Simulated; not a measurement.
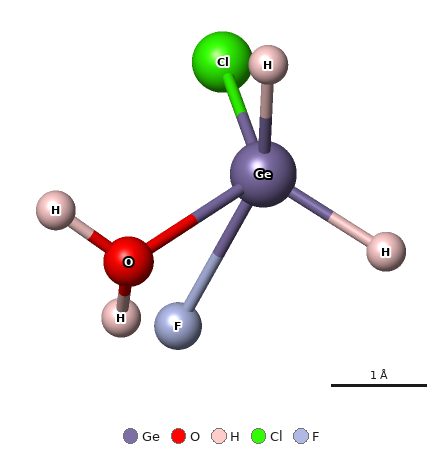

*The starting structure (ball-and-stick view, seen at a tilt). Sticks mark near contacts.*

Bond lengths as drawn: Cl–Ge 2.18 Å, F–Ge 2.08 Å, Ge–H 1.53 to 1.55 Å, Ge–O 1.99 Å and H–O 0.97 to 1.14 Å.

**GeH₄ClOF: molecular dynamics (part 1 of 5)**

System: GeH₄ClOF.
Method: RKS B3LYP/def2-SVP.

It belongs to a series of runs on one base structure; here: dynamics from the highest image of the converged band.

## Input
```yaml
crystal:
  periodic: [false, false, false]
  atoms:
    - { symbol: Ge, position_ang: [0.039707, -0.187163, -0.040917] }
    - { symbol: O, position_ang: [0.079052, -0.09728, 1.95038] }
    - { symbol: H, position_ang: [-0.780652, -0.020741, 2.390436] }
    - { symbol: H, position_ang: [1.430727, 0.085348, -0.617312] }
    - { symbol: H, position_ang: [-0.851231, 1.083757, -0.098652] }
    - { symbol: Cl, position_ang: [-1.253146, -1.557778, -1.139474] }
    - { symbol: F, position_ang: [0.84849, -1.86317, 0.881807] }
    - { symbol: H, position_ang: [0.490452, -1.149372, 1.803231] }
basis:
  gaussian: { orbitals: def2-SVP }
hamiltonian:
  xc: b3lyp
md:
  timestep: 0.5
  n_steps: 200
  ensemble: nve
  temperature: 300.0
  initial_velocities: maxwell_boltzmann
  seed: 5311
```

Hardware: 2 threads of Arm Neoverse V1, 24 GiB of memory available, shared host.

Command:
```bash
dft run input.yaml --threads 2 --pin off --max-ram 3072MiB --backend cpu --events-out ev --progress --plain --runs-dir out
```

## What the program printed
```
Engine: dft, aarch64-unknown-linux-gnu
Functional definition: B3LYP
  parameter a0 = 0.2
  parameter ax = 0.72
  parameter ac = 0.81
  exchange = (1 - a0 - ax)*slater_x + ax*b88_x + a0*exact_x
  correlation = (1 - ac)*vwn_rpa_c + ac*lyp_c
1007 factors; integrals over basis functions are off by at most 3.1e-4 eV
mean field evaluation 1: about -73853.0301 eV, gradient 5.5e1 eV
mean field evaluation 2: about -73845.0111 eV, gradient 8.7e1 eV
mean field evaluation 4: about -73857.7548 eV, gradient 4.3e0 eV
mean field evaluation 8: about -73857.7972 eV, gradient 5.9e-2 eV
mean field -73857.79717771 eV, -2714.2239836679 hartree, gradient 3.4e-5 eV, S^2 0.000000; 0 other end points of the search recorded, 0 dependent functions left out
the calculation of the forces begins
reference -73857.79739984 eV, -2714.2239918309 hartree; 35, 35 occupied and 63, 63 virtual orbitals, 1007 factors
md step     0: t =     0.00 fs  T =   300.0 K  F+E_penalty+E_count = -73857.79717771 eV  E_kin = 0.232668 eV  conserved = -73857.56450971 eV  (26 SCF iters)
these checks for a lower state are left out or cut short: starts, cluster_reference, orbital_swaps, neighbouring_geometries, increment
1007 factors; integrals over basis functions are off by at most 3.2e-4 eV
mean field evaluation 16: about -73857.7782 eV, gradient 9.7e-1 eV
mean field -73857.79263969 eV, -2714.2238168988 hartree, gradient 7.8e-5 eV, S^2 0.000000; 0 other end points of the search recorded, 0 dependent functions left out
the calculation of the forces begins
reference -73857.79286233 eV, -2714.2238250804 hartree; 35, 35 occupied and 63, 63 virtual orbitals, 1007 factors
md step     1: t =     0.50 fs  T =   294.3 K  F+E_penalty+E_count = -73857.79263969 eV  E_kin = 0.228221 eV  conserved = -73857.56441853 eV  (27 SCF iters)
[... from here on the SCF iterations and repeated set-up lines of each step are left out, up to the last step ...]
md step     2: t =     1.00 fs  T =   278.7 K  F+E_penalty+E_count = -73857.78035895 eV  E_kin = 0.216140 eV  conserved = -73857.56421850 eV  (27 SCF iters)
md step     3: t =     1.50 fs  T =   257.2 K  F+E_penalty+E_count = -73857.76342921 eV  E_kin = 0.199438 eV  conserved = -73857.56399104 eV  (27 SCF iters)
md step     4: t =     2.00 fs  T =   234.2 K  F+E_penalty+E_count = -73857.74541831 eV  E_kin = 0.181610 eV  conserved = -73857.56380820 eV  (27 SCF iters)
md step     5: t =     2.50 fs  T =   213.4 K  F+E_penalty+E_count = -73857.72921863 eV  E_kin = 0.165503 eV  conserved = -73857.56371530 eV  (27 SCF iters)
md step     6: t =     3.00 fs  T =   196.7 K  F+E_penalty+E_count = -73857.71631183 eV  E_kin = 0.152586 eV  conserved = -73857.56372550 eV  (27 SCF iters)
md step     7: t =     3.50 fs  T =   184.1 K  F+E_penalty+E_count = -73857.70656169 eV  E_kin = 0.142745 eV  conserved = -73857.56381718 eV  (27 SCF iters)
md step     8: t =     4.00 fs  T =   173.6 K  F+E_penalty+E_count = -73857.69856956 eV  E_kin = 0.134633 eV  conserved = -73857.56393696 eV  (27 SCF iters)
md step     9: t =     4.50 fs  T =   163.1 K  F+E_penalty+E_count = -73857.69053738 eV  E_kin = 0.126524 eV  conserved = -73857.56401318 eV  (27 SCF iters)
md step    10: t =     5.00 fs  T =   151.4 K  F+E_penalty+E_count = -73857.68139457 eV  E_kin = 0.117412 eV  conserved = -73857.56398233 eV  (27 SCF iters)
md step    11: t =     5.50 fs  T =   139.1 K  F+E_penalty+E_count = -73857.67169723 eV  E_kin = 0.107852 eV  conserved = -73857.56384546 eV  (27 SCF iters)
md step    12: t =     6.00 fs  T =   128.8 K  F+E_penalty+E_count = -73857.66359752 eV  E_kin = 0.099917 eV  conserved = -73857.56368020 eV  (27 SCF iters)
md step    13: t =     6.50 fs  T =   123.8 K  F+E_penalty+E_count = -73857.65961759 eV  E_kin = 0.096009 eV  conserved = -73857.56360890 eV  (27 SCF iters)
md step    14: t =     7.00 fs  T =   125.2 K  F+E_penalty+E_count = -73857.66080606 eV  E_kin = 0.097098 eV  conserved = -73857.56370762 eV  (27 SCF iters)
md step    15: t =     7.50 fs  T =   131.1 K  F+E_penalty+E_count = -73857.66562344 eV  E_kin = 0.101686 eV  conserved = -73857.56393723 eV  (27 SCF iters)
md step    16: t =     8.00 fs  T =   137.1 K  F+E_penalty+E_count = -73857.67052665 eV  E_kin = 0.106356 eV  conserved = -73857.56417107 eV  (27 SCF iters)
md step    17: t =     8.50 fs  T =   138.7 K  F+E_penalty+E_count = -73857.67186668 eV  E_kin = 0.107579 eV  conserved = -73857.56428785 eV  (27 SCF iters)
md step    18: t =     9.00 fs  T =   133.5 K  F+E_penalty+E_count = -73857.66774980 eV  E_kin = 0.103508 eV  conserved = -73857.56424226 eV  (27 SCF iters)
md step    19: t =     9.50 fs  T =   122.1 K  F+E_penalty+E_count = -73857.65878704 eV  E_kin = 0.094718 eV  conserved = -73857.56406896 eV  (27 SCF iters)
md step    20: t =    10.00 fs  T =   108.0 K  F+E_penalty+E_count = -73857.64761301 eV  E_kin = 0.083769 eV  conserved = -73857.56384417 eV  (27 SCF iters)
md step    21: t =    10.50 fs  T =    95.5 K  F+E_penalty+E_count = -73857.63771857 eV  E_kin = 0.074072 eV  conserved = -73857.56364645 eV  (27 SCF iters)
md step    22: t =    11.00 fs  T =    88.6 K  F+E_penalty+E_count = -73857.63221052 eV  E_kin = 0.068678 eV  conserved = -73857.56353211 eV  (27 SCF iters)
md step    23: t =    11.50 fs  T =    89.4 K  F+E_penalty+E_count = -73857.63289001 eV  E_kin = 0.069361 eV  conserved = -73857.56352889 eV  (25 SCF iters)
md step    24: t =    12.00 fs  T =    98.2 K  F+E_penalty+E_count = -73857.63980974 eV  E_kin = 0.076179 eV  conserved = -73857.56363099 eV  (25 SCF iters)
md step    25: t =    12.50 fs  T =   112.9 K  F+E_penalty+E_count = -73857.65137915 eV  E_kin = 0.087582 eV  conserved = -73857.56379763 eV  (27 SCF iters)
md step    26: t =    13.00 fs  T =   130.3 K  F+E_penalty+E_count = -73857.66502432 eV  E_kin = 0.101063 eV  conserved = -73857.56396134 eV  (27 SCF iters)
md step    27: t =    13.50 fs  T =   147.3 K  F+E_penalty+E_count = -73857.67827219 eV  E_kin = 0.114226 eV  conserved = -73857.56404634 eV  (27 SCF iters)
md step    28: t =    14.00 fs  T =   162.3 K  F+E_penalty+E_count = -73857.68989830 eV  E_kin = 0.125886 eV  conserved = -73857.56401199 eV  (27 SCF iters)
md step    29: t =    14.50 fs  T =   176.1 K  F+E_penalty+E_count = -73857.70049630 eV  E_kin = 0.136604 eV  conserved = -73857.56389272 eV  (27 SCF iters)
md step    30: t =    15.00 fs  T =   191.0 K  F+E_penalty+E_count = -73857.71190140 eV  E_kin = 0.148107 eV  conserved = -73857.56379458 eV  (27 SCF iters)
md step    31: t =    15.50 fs  T =   208.6 K  F+E_penalty+E_count = -73857.72557234 eV  E_kin = 0.161747 eV  conserved = -73857.56382505 eV  (27 SCF iters)
md step    32: t =    16.00 fs  T =   228.2 K  F+E_penalty+E_count = -73857.74099371 eV  E_kin = 0.176990 eV  conserved = -73857.56400349 eV  (26 SCF iters)
md step    33: t =    16.50 fs  T =   246.5 K  F+E_penalty+E_count = -73857.75540447 eV  E_kin = 0.191166 eV  conserved = -73857.56423811 eV  (27 SCF iters)
md step    34: t =    17.00 fs  T =   258.9 K  F+E_penalty+E_count = -73857.76516768 eV  E_kin = 0.200770 eV  conserved = -73857.56439793 eV  (27 SCF iters)
md step    35: t =    17.50 fs  T =   262.2 K  F+E_penalty+E_count = -73857.76775613 eV  E_kin = 0.203354 eV  conserved = -73857.56440227 eV  (27 SCF iters)
md step    36: t =    18.00 fs  T =   256.3 K  F+E_penalty+E_count = -73857.76301316 eV  E_kin = 0.198755 eV  conserved = -73857.56425827 eV  (27 SCF iters)
md step    37: t =    18.50 fs  T =   243.8 K  F+E_penalty+E_count = -73857.75310708 eV  E_kin = 0.189074 eV  conserved = -73857.56403335 eV  (27 SCF iters)
md step    38: t =    19.00 fs  T =   229.1 K  F+E_penalty+E_count = -73857.74151789 eV  E_kin = 0.177706 eV  conserved = -73857.56381161 eV  (27 SCF iters)
md step    39: t =    19.50 fs  T =   216.7 K  F+E_penalty+E_count = -73857.73172136 eV  E_kin = 0.168060 eV  conserved = -73857.56366094 eV  (27 SCF iters)
md step    40: t =    20.00 fs  T =   209.5 K  F+E_penalty+E_count = -73857.72609758 eV  E_kin = 0.162479 eV  conserved = -73857.56361886 eV  (27 SCF iters)
md step    41: t =    20.50 fs  T =   208.4 K  F+E_penalty+E_count = -73857.72532090 eV  E_kin = 0.161633 eV  conserved = -73857.56368789 eV  (27 SCF iters)
md step    42: t =    21.00 fs  T =   212.1 K  F+E_penalty+E_count = -73857.72832032 eV  E_kin = 0.164485 eV  conserved = -73857.56383523 eV  (27 SCF iters)
md step    43: t =    21.50 fs  T =   217.7 K  F+E_penalty+E_count = -73857.73281758 eV  E_kin = 0.168821 eV  conserved = -73857.56399636 eV  (27 SCF iters)
md step    44: t =    22.00 fs  T =   222.1 K  F+E_penalty+E_count = -73857.73635974 eV  E_kin = 0.172268 eV  conserved = -73857.56409213 eV  (27 SCF iters)
md step    45: t =    22.50 fs  T =   223.7 K  F+E_penalty+E_count = -73857.73755245 eV  E_kin = 0.173488 eV  conserved = -73857.56406420 eV  (27 SCF iters)
md step    46: t =    23.00 fs  T =   223.1 K  F+E_penalty+E_count = -73857.73691709 eV  E_kin = 0.172996 eV  conserved = -73857.56392074 eV  (27 SCF iters)
md step    47: t =    23.50 fs  T =   223.0 K  F+E_penalty+E_count = -73857.73669796 eV  E_kin = 0.172942 eV  conserved = -73857.56375601 eV  (27 SCF iters)
md step    48: t =    24.00 fs  T =   226.6 K  F+E_penalty+E_count = -73857.73941185 eV  E_kin = 0.175715 eV  conserved = -73857.56369635 eV  (27 SCF iters)
md step    49: t =    24.50 fs  T =   234.9 K  F+E_penalty+E_count = -73857.74595155 eV  E_kin = 0.182148 eV  conserved = -73857.56380310 eV  (27 SCF iters)
md step    50: t =    25.00 fs  T =   245.8 K  F+E_penalty+E_count = -73857.75468306 eV  E_kin = 0.190667 eV  conserved = -73857.56401628 eV  (27 SCF iters)
md step    51: t =    25.50 fs  T =   255.5 K  F+E_penalty+E_count = -73857.76234578 eV  E_kin = 0.198146 eV  conserved = -73857.56419968 eV  (27 SCF iters)
md step    52: t =    26.00 fs  T =   260.3 K  F+E_penalty+E_count = -73857.76609057 eV  E_kin = 0.201848 eV  conserved = -73857.56424302 eV  (27 SCF iters)
md step    53: t =    26.50 fs  T =   259.2 K  F+E_penalty+E_count = -73857.76517426 eV  E_kin = 0.201050 eV  conserved = -73857.56412470 eV  (27 SCF iters)
md step    54: t =    27.00 fs  T =   254.6 K  F+E_penalty+E_count = -73857.76134930 eV  E_kin = 0.197447 eV  conserved = -73857.56390189 eV  (26 SCF iters)
md step    55: t =    27.50 fs  T =   250.6 K  F+E_penalty+E_count = -73857.75802959 eV  E_kin = 0.194365 eV  conserved = -73857.56366453 eV  (27 SCF iters)
md step    56: t =    28.00 fs  T =   252.0 K  F+E_penalty+E_count = -73857.75890054 eV  E_kin = 0.195406 eV  conserved = -73857.56349451 eV  (27 SCF iters)
md step    57: t =    28.50 fs  T =   262.0 K  F+E_penalty+E_count = -73857.76661841 eV  E_kin = 0.203174 eV  conserved = -73857.56344397 eV  (27 SCF iters)
md step    58: t =    29.00 fs  T =   281.7 K  F+E_penalty+E_count = -73857.78196937 eV  E_kin = 0.218442 eV  conserved = -73857.56352763 eV  (27 SCF iters)
md step    59: t =    29.50 fs  T =   309.3 K  F+E_penalty+E_count = -73857.80363334 eV  E_kin = 0.239912 eV  conserved = -73857.56372160 eV  (27 SCF iters)
md step    60: t =    30.00 fs  T =   341.2 K  F+E_penalty+E_count = -73857.82858201 eV  E_kin = 0.264617 eV  conserved = -73857.56396516 eV  (27 SCF iters)
md step    61: t =    30.50 fs  T =   372.5 K  F+E_penalty+E_count = -73857.85306149 eV  E_kin = 0.288889 eV  conserved = -73857.56417243 eV  (27 SCF iters)
md step    62: t =    31.00 fs  T =   399.3 K  F+E_penalty+E_count = -73857.87394471 eV  E_kin = 0.309683 eV  conserved = -73857.56426219 eV  (26 SCF iters)
md step    63: t =    31.50 fs  T =   420.0 K  F+E_penalty+E_count = -73857.88996911 eV  E_kin = 0.325767 eV  conserved = -73857.56420245 eV  (27 SCF iters)
md step    64: t =    32.00 fs  T =   436.0 K  F+E_penalty+E_count = -73857.90217677 eV  E_kin = 0.338133 eV  conserved = -73857.56404398 eV  (26 SCF iters)
md step    65: t =    32.50 fs  T =   450.3 K  F+E_penalty+E_count = -73857.91310286 eV  E_kin = 0.349204 eV  conserved = -73857.56389849 eV  (27 SCF iters)
md step    66: t =    33.00 fs  T =   465.8 K  F+E_penalty+E_count = -73857.92508299 eV  E_kin = 0.361225 eV  conserved = -73857.56385770 eV  (27 SCF iters)
md step    67: t =    33.50 fs  T =   483.5 K  F+E_penalty+E_count = -73857.93887407 eV  E_kin = 0.374952 eV  conserved = -73857.56392237 eV  (27 SCF iters)
md step    68: t =    34.00 fs  T =   502.3 K  F+E_penalty+E_count = -73857.95360815 eV  E_kin = 0.389591 eV  conserved = -73857.56401670 eV  (27 SCF iters)
md step    69: t =    34.50 fs  T =   520.7 K  F+E_penalty+E_count = -73857.96789089 eV  E_kin = 0.403824 eV  conserved = -73857.56406689 eV  (27 SCF iters)
md step    70: t =    35.00 fs  T =   537.5 K  F+E_penalty+E_count = -73857.98093151 eV  E_kin = 0.416879 eV  conserved = -73857.56405297 eV  (27 SCF iters)
md step    71: t =    35.50 fs  T =   553.0 K  F+E_penalty+E_count = -73857.99290302 eV  E_kin = 0.428904 eV  conserved = -73857.56399949 eV  (27 SCF iters)
md step    72: t =    36.00 fs  T =   568.2 K  F+E_penalty+E_count = -73858.00462259 eV  E_kin = 0.440684 eV  conserved = -73857.56393845 eV  (27 SCF iters)
md step    73: t =    36.50 fs  T =   584.3 K  F+E_penalty+E_count = -73858.01706178 eV  E_kin = 0.453169 eV  conserved = -73857.56389248 eV  (27 SCF iters)
md step    74: t =    37.00 fs  T =   602.3 K  F+E_penalty+E_count = -73858.03096723 eV  E_kin = 0.467092 eV  conserved = -73857.56387495 eV  (27 SCF iters)
md step    75: t =    37.50 fs  T =   622.4 K  F+E_penalty+E_count = -73858.04659403 eV  E_kin = 0.482694 eV  conserved = -73857.56390045 eV  (27 SCF iters)
md step    76: t =    38.00 fs  T =   644.1 K  F+E_penalty+E_count = -73858.06349150 eV  E_kin = 0.499519 eV  conserved = -73857.56397236 eV  (27 SCF iters)
md step    77: t =    38.50 fs  T =   665.8 K  F+E_penalty+E_count = -73858.08046309 eV  E_kin = 0.516386 eV  conserved = -73857.56407700 eV  (27 SCF iters)
md step    78: t =    39.00 fs  T =   685.5 K  F+E_penalty+E_count = -73858.09584087 eV  E_kin = 0.531669 eV  conserved = -73857.56417169 eV  (27 SCF iters)
md step    79: t =    39.50 fs  T =   701.4 K  F+E_penalty+E_count = -73858.10814836 eV  E_kin = 0.543944 eV  conserved = -73857.56420392 eV  (27 SCF iters)
md step    80: t =    40.00 fs  T =   712.7 K  F+E_penalty+E_count = -73858.11689792 eV  E_kin = 0.552754 eV  conserved = -73857.56414402 eV  (27 SCF iters)
md step    81: t =    40.50 fs  T =   720.7 K  F+E_penalty+E_count = -73858.12300276 eV  E_kin = 0.558980 eV  conserved = -73857.56402282 eV  (27 SCF iters)
md step    82: t =    41.00 fs  T =   727.7 K  F+E_penalty+E_count = -73858.12827799 eV  E_kin = 0.564347 eV  conserved = -73857.56393065 eV  (27 SCF iters)
md step    83: t =    41.50 fs  T =   735.1 K  F+E_penalty+E_count = -73858.13409347 eV  E_kin = 0.570140 eV  conserved = -73857.56395365 eV  (27 SCF iters)
md step    84: t =    42.00 fs  T =   742.7 K  F+E_penalty+E_count = -73858.14013369 eV  E_kin = 0.576044 eV  conserved = -73857.56408943 eV  (27 SCF iters)
md step    85: t =    42.50 fs  T =   748.2 K  F+E_penalty+E_count = -73858.14447100 eV  E_kin = 0.580243 eV  conserved = -73857.56422843 eV  (26 SCF iters)
md step    86: t =    43.00 fs  T =   749.0 K  F+E_penalty+E_count = -73858.14516701 eV  E_kin = 0.580925 eV  conserved = -73857.56424231 eV  (26 SCF iters)
md step    87: t =    43.50 fs  T =   745.3 K  F+E_penalty+E_count = -73858.14214869 eV  E_kin = 0.578057 eV  conserved = -73857.56409163 eV  (26 SCF iters)
md step    88: t =    44.00 fs  T =   740.0 K  F+E_penalty+E_count = -73858.13776785 eV  E_kin = 0.573907 eV  conserved = -73857.56386121 eV  (27 SCF iters)
md step    89: t =    44.50 fs  T =   737.4 K  F+E_penalty+E_count = -73858.13556334 eV  E_kin = 0.571877 eV  conserved = -73857.56368591 eV  (27 SCF iters)
md step    90: t =    45.00 fs  T =   740.9 K  F+E_penalty+E_count = -73858.13825887 eV  E_kin = 0.574609 eV  conserved = -73857.56364945 eV  (27 SCF iters)
md step    91: t =    45.50 fs  T =   751.4 K  F+E_penalty+E_count = -73858.14647484 eV  E_kin = 0.582732 eV  conserved = -73857.56374261 eV  (26 SCF iters)
md step    92: t =    46.00 fs  T =   767.1 K  F+E_penalty+E_count = -73858.15880539 eV  E_kin = 0.594906 eV  conserved = -73857.56389915 eV  (27 SCF iters)
md step    93: t =    46.50 fs  T =   784.9 K  F+E_penalty+E_count = -73858.17278702 eV  E_kin = 0.608733 eV  conserved = -73857.56405386 eV  (27 SCF iters)
md step    94: t =    47.00 fs  T =   801.7 K  F+E_penalty+E_count = -73858.18592053 eV  E_kin = 0.621752 eV  conserved = -73857.56416816 eV  (27 SCF iters)
md step    95: t =    47.50 fs  T =   815.0 K  F+E_penalty+E_count = -73858.19633700 eV  E_kin = 0.632118 eV  conserved = -73857.56421945 eV  (27 SCF iters)
md step    96: t =    48.00 fs  T =   824.0 K  F+E_penalty+E_count = -73858.20321074 eV  E_kin = 0.639025 eV  conserved = -73857.56418618 eV  (27 SCF iters)
md step    97: t =    48.50 fs  T =   829.1 K  F+E_penalty+E_count = -73858.20709301 eV  E_kin = 0.643034 eV  conserved = -73857.56405881 eV  (27 SCF iters)
md step    98: t =    49.00 fs  T =   833.1 K  F+E_penalty+E_count = -73858.21000665 eV  E_kin = 0.646137 eV  conserved = -73857.56386994 eV  (26 SCF iters)
md step    99: t =    49.50 fs  T =   839.6 K  F+E_penalty+E_count = -73858.21486893 eV  E_kin = 0.651157 eV  conserved = -73857.56371237 eV  (27 SCF iters)
md step   100: t =    50.00 fs  T =   851.4 K  F+E_penalty+E_count = -73858.22404552 eV  E_kin = 0.660345 eV  conserved = -73857.56370014 eV  (27 SCF iters)
md step   101: t =    50.50 fs  T =   868.8 K  F+E_penalty+E_count = -73858.23766788 eV  E_kin = 0.673790 eV  conserved = -73857.56387783 eV  (27 SCF iters)
md step   102: t =    51.00 fs  T =   888.2 K  F+E_penalty+E_count = -73858.25303123 eV  E_kin = 0.688872 eV  conserved = -73857.56415969 eV  (26 SCF iters)
md step   103: t =    51.50 fs  T =   904.6 K  F+E_penalty+E_count = -73858.26593058 eV  E_kin = 0.701561 eV  conserved = -73857.56436965 eV  (26 SCF iters)
md step   104: t =    52.00 fs  T =   914.1 K  F+E_penalty+E_count = -73858.27329296 eV  E_kin = 0.708926 eV  conserved = -73857.56436698 eV  (26 SCF iters)
md step   105: t =    52.50 fs  T =   916.9 K  F+E_penalty+E_count = -73858.27525890 eV  E_kin = 0.711107 eV  conserved = -73857.56415232 eV  (27 SCF iters)
md step   106: t =    53.00 fs  T =   917.1 K  F+E_penalty+E_count = -73858.27515412 eV  E_kin = 0.711285 eV  conserved = -73857.56386881 eV  (26 SCF iters)
md step   107: t =    53.50 fs  T =   920.2 K  F+E_penalty+E_count = -73858.27734111 eV  E_kin = 0.713645 eV  conserved = -73857.56369569 eV  (27 SCF iters)
md step   108: t =    54.00 fs  T =   929.4 K  F+E_penalty+E_count = -73858.28451500 eV  E_kin = 0.720792 eV  conserved = -73857.56372313 eV  (26 SCF iters)
md step   109: t =    54.50 fs  T =   944.3 K  F+E_penalty+E_count = -73858.29630319 eV  E_kin = 0.732394 eV  conserved = -73857.56390907 eV  (27 SCF iters)
md step   110: t =    55.00 fs  T =   961.5 K  F+E_penalty+E_count = -73858.30982488 eV  E_kin = 0.745683 eV  conserved = -73857.56414217 eV  (27 SCF iters)
md step   111: t =    55.50 fs  T =   976.1 K  F+E_penalty+E_count = -73858.32135646 eV  E_kin = 0.757030 eV  conserved = -73857.56432608 eV  (26 SCF iters)
md step   112: t =    56.00 fs  T =   984.4 K  F+E_penalty+E_count = -73858.32786532 eV  E_kin = 0.763453 eV  conserved = -73857.56441183 eV  (26 SCF iters)
```
